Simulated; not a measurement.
# CHN: ladder of methods at one geometry, by script

How do the methods compare on CHN, in result and in cost? The task is a ladder of methods at one geometry, for CHN.

Computed with an electronic-structure code, driven from Python. The levels of theory stand in the script.

## (1) The system

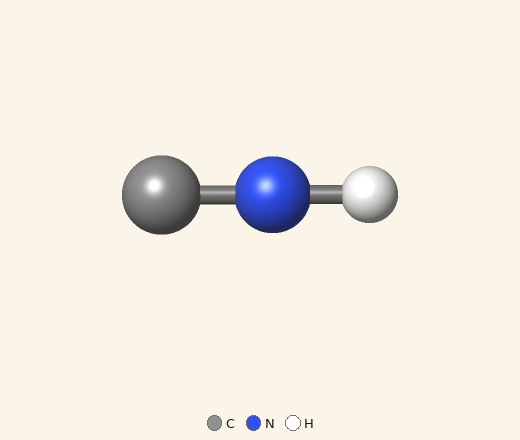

The starting structure, viewed from a chosen angle; carbon grey, nitrogen blue, hydrogen white.

The script holds or builds the structure itself.

## (2) The script

File chn_methods.py:

```python
# -*- coding: utf-8 -*-
'''CHN at several levels of theory.'''

from pathlib import Path

import dft as az
import numpy as np

GEOMETRY = '''
C     1.10350    0.18940    0.00000
N    -0.04970   -0.00850    0.00000
H    -1.05380   -0.18090    0.00000
'''


def main():
    geometry = az.Crystal.molecule()
    for line in GEOMETRY.strip().splitlines():
        symbol, *xyz = line.split()
        geometry = geometry.atom(symbol, [float(v) for v in xyz])

    job = geometry.calculation().basis(gaussian='def2-SVP')

    print('functional    E (Ha)        dipole (D)   HOMO (eV)  LUMO (eV)')
    for name in ['r2scan', 'pbe0', 'pbe', 'hse06', 'hf', 'b3lyp']:
        rep = job.functional(name).forces().orbitals().run(threads=1, runs_dir='runs').report
        lines = Path(rep['orbitals_path']).read_text().splitlines()
        field_of = lambda key: [line.split('=')[1].strip() for line in lines if line.startswith(key)]
        orbitals = [(27.211386 * float(e), s, float(n)) for e, s, n in zip(field_of('Ene='), field_of('Spin='), field_of('Occup='))]
        homo = max(e for e, _, n in orbitals if n > 0.5)
        lumo = min(e for e, _, n in orbitals if n < 0.5)
        dipole = 4.803205 * np.linalg.norm(rep['charge_distribution']['dipole_moment_e_ang'])
        print(f'{name:10s} {rep["free_energy_ev"] / 27.211386246:14.6f} {dipole:9.3f} {homo:11.3f} {lumo:10.3f}')


if __name__ == '__main__':
    main()
```

## (3) The input behind the calls

The engine receives this input (first run):

```yaml
crystal:
  periodic: [false, false, false]
  atoms:
    - { symbol: C, position_ang: [1.1035, 0.1894, 0.0] }
    - { symbol: "N", position_ang: [-0.0497, -0.0085, 0.0] }
    - { symbol: H, position_ang: [-1.0538, -0.1809, 0.0] }
basis:
  gaussian:
    orbitals: def2-SVP
hamiltonian:
  xc: r2scan
output:
  orbitals: {}
  forces: true
```

## (4) The run

Launch:

```console
> python chn_methods.py
```

Standard output:

```text
functional    E (Ha)        dipole (D)   HOMO (eV)  LUMO (eV)
r2scan         -93.270064     3.208      -7.687     -0.217
pbe0           -93.215190     3.176      -8.882      0.761
pbe            -93.214023     3.211      -7.183     -0.444
hse06          -93.210413     3.176      -8.470      0.363
hf             -92.784239     2.998     -13.109      4.595
b3lyp          -93.330069     3.168      -8.577      0.509
```

It took 3.4 s on 1 thread of Arm Neoverse V1, shared host; peak memory 0.15 GiB.

## (5) Inputs of later runs

The engine's inputs for some of the other runs:

Run 2, against run 1:

```diff
@@ -11 +11 @@
-  xc: r2scan
+  xc: pbe0
```

Run 4, against run 1:

```diff
@@ -11 +11 @@
-  xc: r2scan
+  xc: hse06
```

Run 5, against run 1:

```diff
@@ -11 +11 @@
-  xc: r2scan
+  xc: hf
```

## (6) The engine's runs

From the records of these 6 runs:

```csv
run,functional,energy (eV),SCF cycles,CPU time (s)
1,r2scan,-2538.0077,14,0.91
2,pbe0,-2536.5145,14,0.4
3,pbe,-2536.4828,14,0.34
4,hse06,-2536.3845,13,0.49
5,hf,-2524.7878,10,0.13
6,b3lyp,-2539.6405,13,0.4
```

Totals hang on method, basis and potentials, so only like runs compare.

The fields below are those of run 1.

## (7) The molecule's orbitals and density

The fields below are evaluated on a grid from the run's orbitals.

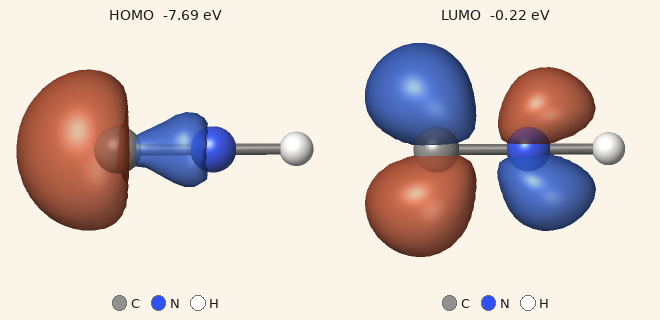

r2SCAN/def2-SVP orbitals near the gap, drawn at the value that encloses 70 % of each; the two colours are the two signs.

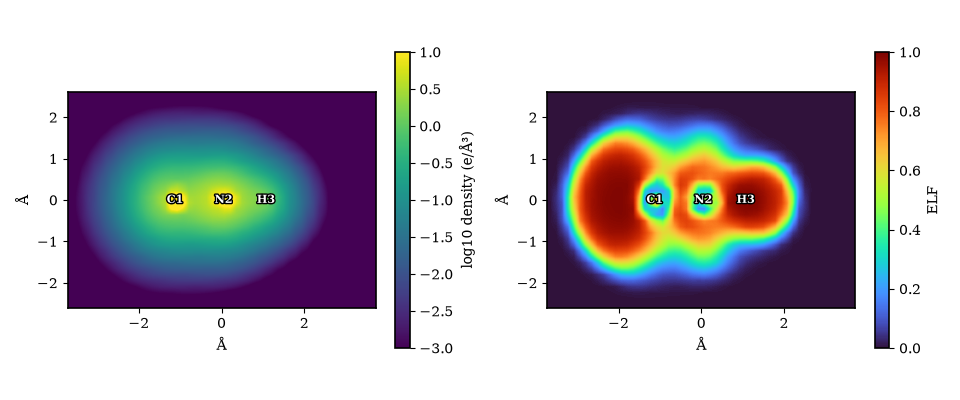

Density (left) and ELF (right) in a plane through or near 3 of the atoms.

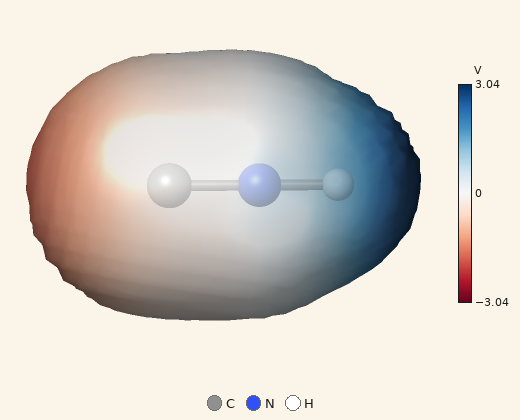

The potential that a unit positive charge feels on the 0.002 e/bohr³ surface, from -1.69 V near C1 to 3.04 V near H3.

## (8) Results

| quantity | value |
| --- | --- |
| runs compared | 6 |
| HOMO-LUMO gap of the mean field (r2SCAN/def2-SVP) | 7.47 eV |

What this shows: All 6 runs converged, in 10 to 14 cycles. Notes:
- The geometry is a force-field or estimated start, not a minimum of this method, and the basis set is short of its limit. A lower total doesn't mark the better method: functionals have no common bound, and MP2 and coupled cluster aren't variational.
- b3lyp holds the VWN-RPA fit, as in Gaussian; the form of ORCA and Turbomole is b3lyp5.
- Levels such as HOMO and LUMO are orbital energies: with these approximate functionals they aren't the ionisation energy and electron affinity, and their gap isn't the fundamental gap.
- hse06 follows the composition of plane-wave codes, whose totals differ by tens of mHa, up to about 0.1 Ha, from the form usual in Gaussian-basis programs (wpbeh).
